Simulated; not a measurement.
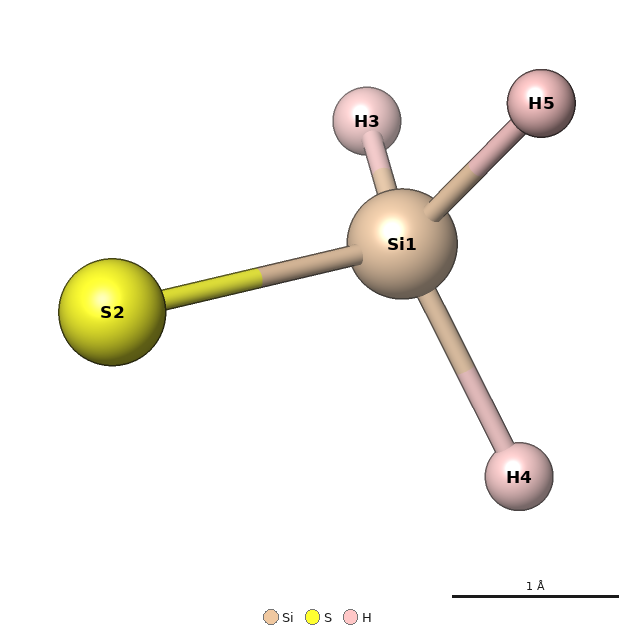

Simulated data, not a measurement (program: the program).

Orthographic view. Atoms fade into the background with distance from the viewer. State: neutral, doublet. Geometry: atoms displaced at random (about 0.09 Å) from a stationary point of PBE0-D4.

Give the geometry as a Z-matrix, atoms in numerical order, with these reference atoms: 2 to 1; 3 to 1, 2; 4 to 1, 3, 2; 5 to 1, 3, 4.

```
Si 
S    1   2.129
H    1   1.334   2   114.1
H    1   1.612   3   113.0   2   123.3
H    1   1.519   3   106.1   4   122.9
```

The PBE-D4/def2-TZVPP run behind this (5 atoms in its input) took 10 s (wall time) on 2 threads (processor not recorded). The program was a development build.
